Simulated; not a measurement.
# Run report: Ga₂AsN, Wannier-function calculation

The run: Wannier-function calculation of Ga₂AsN (P-4m2, 4 atoms in the cell). Method and program: DFT, PBE, plane waves, PAW, no spin polarisation.

The structure was built on a prototype by a generator; it need not be a known phase. The geometry comes from this level: r2SCAN. It belongs to a series of runs on one base structure; here: plain search. Figures and captions count atoms from 1; the log counts them from 0 in places.

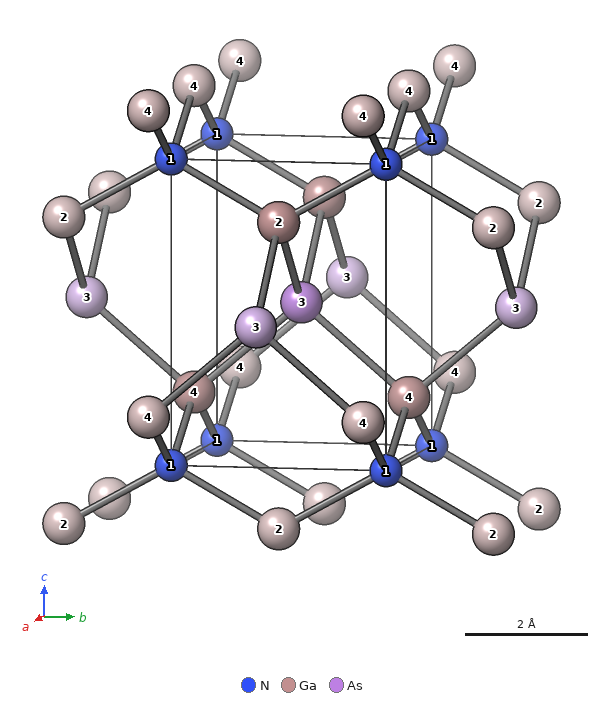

Figure 1. The input geometry (ball-and-stick view of the cell of the calculation, seen slightly off an axis; neighbours outside the cell are drawn fainter; atoms are numbered from 1 in the order of the input). An atom can appear more than once, as a periodic image.

Input
```yaml
crystal:
  lattice:
    - [3.6039325798, 0.0, 0.0]
    - [0.0, 3.6039325798, 0.0]
    - [0.0, 0.0, 5.06376931]
  atoms:
    - { symbol: "N", position: [0.0, 0.0, 0.0] }
    - { symbol: Ga, position: [0.0, 0.5, 0.8016276158] }
    - { symbol: As, position: [0.5, 0.5, 0.5] }
    - { symbol: Ga, position: [0.5, 0.0, 0.1983723842] }
kpoints:
  mp_grid: { grid: [6, 6, 4] }
  band_path:
    path:
      - [[0.0, 0.0, 0.0], [0.0, 0.5, 0.0], [0.5, 0.5, 1.126488332048e-32], [0.0, 0.0, 0.0], [2.640405003235e-49, 0.0, 0.5], [2.640405003235e-49, 0.5, 0.5], [0.5, 0.5, 0.5], [2.640405003235e-49, 0.0, 0.5]]
      - [[0.0, 0.5, 0.0], [2.640405003235e-49, 0.5, 0.5]]
      - [[0.5, 0.5, 1.126488332048e-32], [0.5, 0.5, 0.5]]
    npoints: 10
hamiltonian:
  xc: pbe
scf:
  occupations: { method: fermi_dirac, width: 0.02 }
  n_extra_bands: 6
output:
  forces: false
  stress: false
  eigenvalues: true
  wannier:
    kmesh: [6, 6, 4]
    projections: [{ species: "N", l: p, shell: 2 }, { species: As, l: p, shell: 4 }]
    minimise: true
    write_hr: true
    conv_tol: 1.0e-08
    max_iter: 1000
    stability_check: false
  write_density: true
  write_potential: true
  elf: true
  volumetric_format: npy
```

File wannier.win
```
! dft wannier90 interface
! projections by site (counted from 0) and shell: 0 2P, 2 4P
! states of the run's bands (counted from 1): combinations of 18-24
! their least projectability: 0.5933
num_bands = 6
num_wann  = 6
num_iter  = 2000
conv_tol = 1e-8
conv_window = 5
guiding_centres = true
write_hr = true

begin unit_cell_cart
Ang
             3.6039325798                      0.0                      0.0
                      0.0             3.6039325798                      0.0
                      0.0                      0.0               5.06376931
end unit_cell_cart

begin atoms_frac
N                        0.0                      0.0                      0.0
Ga                       0.0                      0.5             0.8016276158
As                       0.5                      0.5                      0.5
Ga                       0.5                      0.0             0.1983723842
end atoms_frac

mp_grid = 6 6 4
```

Machine: 4 threads of Arm Neoverse V1, 24 GiB of memory available, shared host.

Run as:
```bash
dft run input.yaml --threads 4 --pin off --max-ram 3686MiB --backend cpu --events-out ev --progress --plain --runs-dir out
```

What the program printed
```
scf.n_extra_bands = 6 over 23 filled bands (N_el = 46.0): the run solves 29 bands
Engine: dft, aarch64-unknown-linux-gnu
Pseudopotentials: kind: paw
Pseudopotential: N, paw, valence charge 5, recommended cutoff 420 eV (normal), N.paw
Pseudopotential: Ga, paw, valence charge 13, recommended cutoff 420 eV (normal), Ga.paw
Pseudopotential: As, paw, valence charge 15, recommended cutoff 420 eV (normal), As.paw
Functional definition: PBE
  parameter kappa = 0.804
  parameter beta = 0.06672455060314922
  exchange = pbe_x(kappa = kappa, mu = beta*pi^2/3)
  correlation = pbe_c(beta = beta)
Crystal: 4 atoms, lattice volume = 65.770 Å³
Basis set: ecut = 420 eV, 1273 PW (Γ)
Bands: 29, of which v1, the nominal top of the filled ones, is band 23 counted from 1 (22 counted from 0)
Symmetry: 8 space group operations
Space group: P-4m2 (ITA 115), of the structure as read, at distance tolerance 4.0e-5 Å
k-points: 30 of 144 (time reversal used)
Non-local potential: N, projectors of the file, l = 0: 2, l = 1: 2, l = 2: 1
Non-local potential: Ga, projectors of the file, l = 0: 2, l = 1: 2, l = 2: 3, l = 3: 1
Non-local potential: As, projectors of the file, l = 0: 2, l = 1: 2, l = 2: 3, l = 3: 1
PAW form: soft (Blöchl's): semilocal exchange-correlation on the pseudo side does not see the compensation charge
PAW one-centre angular grid: N, 110 points (default); XC on 64 Gauss nodes
PAW one-centre angular grid: Ga, 590 points (default); XC on 64 Gauss nodes
PAW one-centre angular grid: As, 590 points (default); XC on 64 Gauss nodes
Initial density: superposition of atomic densities (neutral atoms: chi_scale 0, normalization atom), corrected by the library's trained network
Initial wavefunctions: pseudopotential atomic-orbital guess
Functional: x = pbe(κ = 0.804, μ = 0.2195149727645171), c = pbe(β = 0.06672455060314922)
SCF iter   1: F=—  HF=-12806.459982 eV  |F-HF|=—  |Δ(HF+E_count)|=         —  Δρ=4.32e-3  dr2=2.67e-2  ethr=1.77e-3  ⟨swp⟩=6.0  Hψ=3788  notcnv=0
preconditioner: auto → Resta (q_TF=auto, 2.570 Å⁻¹)  ε∞=4.1  [insulator: Δε(μ)=0.213 eV  Ē_g=15.693 eV  σ=0.020 eV  W_gap=0.69  n_scr=20 (ndim 8)  ℏωp=27.5 eV  f_vac=0.023  D(μ)=0.54/eV (n_scr^D=0)  ε∞_Penn≈4.1]
SCF iter   2: F=—  HF=-12806.454953 eV  |F-HF|=—  |Δ(HF+E_count)|=   5.03e-3  Δρ=2.12e-3  dr2=3.18e-3  ethr=5.80e-5  ⟨swp⟩=2.1  Hψ=1288  notcnv=0  defer=46
preconditioner: auto → LDOS  [insulator: Δε(μ)=0.145 eV  Ē_g=15.698 eV  σ=0.020 eV  W_gap=0.74  n_scr=20 (ndim 8)  ℏωp=27.5 eV  f_vac=0.022  D(μ)=0.59/eV (n_scr^D=2)  ε∞_Penn≈4.1  β→1.0]
SCF iter   3: F=—  HF=-12806.454517 eV  |F-HF|=—  |Δ(HF+E_count)|=   4.36e-4  Δρ=1.30e-3  dr2=1.23e-3  ethr=6.92e-6  ⟨swp⟩=2.1  Hψ=1648  notcnv=0  defer=46
SCF iter   4: F=—  HF=-12806.454253 eV  |F-HF|=—  |Δ(HF+E_count)|=   2.64e-4  Δρ=1.87e-4  dr2=1.61e-5  ethr=2.67e-6  ⟨swp⟩=2.0  Hψ=1202  notcnv=0  defer=46
SCF iter   5: F=—  HF=-12806.454257 eV  |F-HF|=—  |Δ(HF+E_count)|=   3.50e-6  Δρ=3.49e-5  dr2=1.00e-6  ethr=3.51e-8  ⟨swp⟩=2.0  Hψ=1516  notcnv=0  defer=46
SCF iter   6: F=-12806.454256 eV  HF=-12806.454256 eV  |F-HF|=3.25e-8  |Δ(HF+E_count)|=   5.50e-7  Δρ=1.16e-5  dr2=7.45e-8  ethr=2.17e-10  ⟨swp⟩=7.9  Hψ=3334  notcnv=0
SCF 1 converged in 6 iterations: F = -12806.454256 eV  dr2 = 7.45e-8
  greatest PAW one-centre occupation: 0.999 electrons in one spin orbital (limit 2), on the As atom at site 2 (counted from 0), in its partial waves of l = 2
```

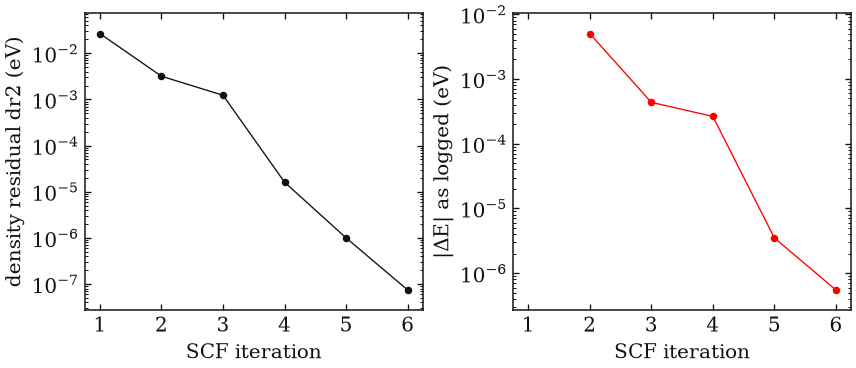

Figure 2. Convergence of the self-consistent field: density residual dr2 and size of the energy change against the SCF iteration. The residual falls at every step.

```
NSCF: frozen V_eff on 93 k-points
NSCF: frozen V_eff on 33 k-points
the Wannier pass solved 33 of the 144 points of its mesh, and has the states at the others by symmetry: states obtained by the crystal's operations at points that were solved too leave a residual of 2.12e-13 eV (read by the count's bands and the next), within 6.67e-6 eV
NSCF: frozen V_eff on 33 k-points
the Wannier pass solved 33 of the 144 points of its mesh, and has the states at the others by symmetry: states obtained by the crystal's operations at points that were solved too leave a residual of 2.77e-13 eV (read by the count's bands and the next), within 6.67e-6 eV
SCF converged after 6 iterations
Free energy (F): -12806.454256 eV
Harris-Foulkes:  -12806.454256 eV  (|F-HF|=3.25e-8)
Internal energy: -12806.453400 eV  (E = F + TS)
E sigma→0 (E₀):  -12806.453828 eV
Entropy (-TS):   -0.000857 eV (-0.214 meV/atom)
Fermi energy:    9.705993 eV
--- Per-component energies (eV) ---
  E_band       = -301.459694
  E_kinetic    = 464.626839
  E_local      = -5730.246759  (includes V_loc(G=0)·N_el)
  E_nonlocal   = 228.170827
  E_hartree    = 2811.692869
  E_xc         = -277.030894
  E_vxc        = -271.296294  (∫ρ·V_xc dr)
  E_paw        = -5943.928574  (= ΣΔE_a)
  E_vpaw       = -616.107893  (= ΣTr[D̂ρ^β])
  E_aug_tail   = -0.000162  (compensation charges beyond the density's cutoff)
  E_ewald      = -4359.737546
  E_smearing   = -0.000857  (= −TS)
  E_closure    = -0.000000  (closes the sum)
  Σ components = -12806.454256   (vs F -12806.454256, Δ=0.00e0)
--- Band table (eV; the first three rows and the last of 30) ---
  k-point 0: bands = ["-25.2664", "-25.2657", "-25.2657", "-25.2255", "-25.2100", "-6.3656", "-5.3635", "-5.3635", "-5.3316", "-5.2703", "-5.2372", "-5.2123", "-5.2123", "-5.1993", "-5.1398", "-4.9944", "-1.7101", "2.6608", "5.8184", "5.8184", "8.5679", "8.8841", "9.6855", "9.6855", "12.3305", "12.8234", "15.3244", "15.3330", "15.3330"]
  k-point 1: bands = ["-25.2664", "-25.2657", "-25.2657", "-25.2255", "-25.2100", "-6.3494", "-5.3542", "-5.3542", "-5.3538", "-5.2904", "-5.2415", "-5.2237", "-5.2237", "-5.1976", "-5.1414", "-4.7848", "-2.2192", "3.3519", "5.9591", "5.9591", "7.1435", "9.3216", "9.3216", "10.3206", "12.6419", "13.2647", "14.3963", "15.7072", "15.7072"]
  k-point 2: bands = ["-25.2664", "-25.2657", "-25.2657", "-25.2255", "-25.2100", "-6.3341", "-5.3761", "-5.3431", "-5.3431", "-5.2843", "-5.2511", "-5.2372", "-5.2372", "-5.1959", "-5.1431", "-4.5327", "-2.7297", "4.2015", "6.1236", "6.1236", "6.1606", "8.9587", "8.9587", "11.5401", "12.3657", "13.7360", "14.2228", "16.0761", "16.0761"]
  k-point 29: bands = ["-25.2669", "-25.2669", "-25.2634", "-25.2175", "-25.2126", "-6.1527", "-5.4874", "-5.3778", "-5.2773", "-5.2773", "-5.2105", "-5.2105", "-5.1676", "-5.1676", "-5.1637", "-3.5198", "-0.2173", "2.6921", "2.6921", "5.3265", "5.5047", "5.5047", "5.7553", "13.6246", "13.8432", "13.8432", "15.2091", "16.2115", "16.4588"]
Wannier search: line search 1 of at most 1000: gauge-dependent spread (as the search counts it) 0.7740769 Å², largest recent change 1.0e-1 Å² against conv_tol 1.0e-8 Å², 0 stops escaped
```

File rho_z.tsv
```
# z_ang	rho[e/angstrom^3]
# format = dft-planar-average/11
# lattice	3.603932580	0.000000000	0.000000000
# lattice	0.000000000	3.603932580	0.000000000
# lattice	0.000000000	0.000000000	5.063769310
# sites	4
# site	7	0.000000000	0.000000000	0.000000000
# site	31	0.000000000	1.801966290	4.059257319
# site	33	1.801966290	1.801966290	2.531884655
# site	31	1.801966290	0.000000000	1.004511991
0.000000	4.813990e-1
0.140660	4.755148e-1
0.281321	4.555938e-1
0.421981	4.398617e-1
0.562641	5.024202e-1
0.703301	7.456007e-1
0.843962	1.148939e0
0.984622	1.407401e0
1.125282	1.234490e0
1.265942	8.039910e-1
1.406603	4.668668e-1
1.547263	3.173055e-1
1.687923	2.783419e-1
1.828583	2.960878e-1
1.969244	3.807128e-1
2.109904	5.770137e-1
2.250564	8.965994e-1
2.391224	1.231896e0
2.531885	1.380017e0
2.672545	1.231896e0
2.813205	8.965994e-1
2.953865	5.770137e-1
3.094526	3.807128e-1
3.235186	2.960878e-1
3.375846	2.783419e-1
3.516506	3.173055e-1
3.657167	4.668668e-1
3.797827	8.039910e-1
3.938487	1.234490e0
4.079147	1.407401e0
4.219808	1.148939e0
4.360468	7.456007e-1
4.501128	5.024202e-1
4.641789	4.398617e-1
4.782449	4.555938e-1
4.923109	4.755148e-1
```

File v_z.tsv
```
# z_ang	v_es[eV]	v_tot[eV]
# format = dft-planar-average/11
# xc	pbe
# density_cutoff_ev	1680
# datasets	N=:simpson_from_first_knot:soft	Ga=:simpson_from_first_knot:soft	As=:simpson_from_first_knot:soft
# lattice	3.603932580	0.000000000	0.000000000
# lattice	0.000000000	3.603932580	0.000000000
# lattice	0.000000000	0.000000000	5.063769310
# sites	4
# site	7	0.000000000	0.000000000	0.000000000
# site	31	0.000000000	1.801966290	4.059257319
# site	33	1.801966290	1.801966290	2.531884655
# site	31	1.801966290	0.000000000	1.004511991
0.000000	3.550295e0	-6.982278e0
0.140660	3.625853e0	-6.912834e0
0.281321	3.946925e0	-6.584565e0
0.421981	4.549684e0	-5.962055e0
0.562641	5.235735e0	-5.222426e0
0.703301	5.683701e0	-4.670115e0
0.843962	5.776384e0	-4.457915e0
0.984622	5.797499e0	-4.317150e0
1.125282	5.897505e0	-4.090197e0
1.265942	6.077282e0	-3.763457e0
1.406603	6.338314e0	-3.353325e0
1.547263	6.549828e0	-3.016737e0
1.687923	6.605449e0	-2.915921e0
1.828583	6.702793e0	-2.878792e0
1.969244	7.013472e0	-2.732078e0
2.109904	7.519491e0	-2.459038e0
2.250564	8.148828e0	-2.036234e0
2.391224	8.678893e0	-1.632597e0
2.531885	8.884255e0	-1.468215e0
2.672545	8.678893e0	-1.632597e0
2.813205	8.148828e0	-2.036234e0
2.953865	7.519491e0	-2.459038e0
3.094526	7.013472e0	-2.732078e0
3.235186	6.702793e0	-2.878792e0
3.375846	6.605449e0	-2.915921e0
3.516506	6.549828e0	-3.016737e0
3.657167	6.338314e0	-3.353325e0
3.797827	6.077282e0	-3.763457e0
3.938487	5.897505e0	-4.090197e0
4.079147	5.797499e0	-4.317150e0
4.219808	5.776384e0	-4.457915e0
4.360468	5.683701e0	-4.670115e0
4.501128	5.235735e0	-5.222426e0
4.641789	4.549684e0	-5.962055e0
4.782449	3.946925e0	-6.584565e0
4.923109	3.625853e0	-6.912834e0
```

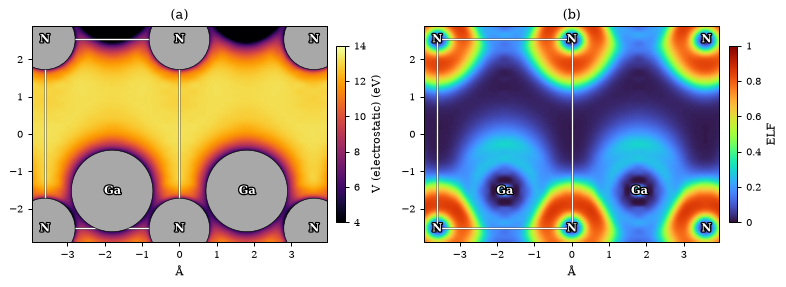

Figure 3. (a) electrostatic potential (local pseudopotential plus Hartree) felt by an electron; (b) electron localisation function on the (010) plane of the conventional cell. Grey discs, where drawn, cover atomic cores. The section cuts through N and Ga sites. Ga–N (2.06 Å): the ELF is about 0.45 at the midpoint. Outside the cores the potential energy rises away from the atoms and is highest about 2.3 Å from the nearest atoms; outside the discs it spans about 8 eV, and its zero is arbitrary. The fields are those of the smooth PAW valence density.

Key numbers

```csv
quantity,value
outcome,converged
space group (tolerance 0.01 Å),P-4m2 (115)
electrons treated,46
free energy,−12806.4543 eV
total spread of the Wannier functions,15.144 Å²
Fermi energy,9.706 eV
band gap,none (metallic)
wall time,6.5 s (CPU time 24 s)
peak memory,0.42 GiB
```

Notes

Settings chosen away from the usual ones: plain search.
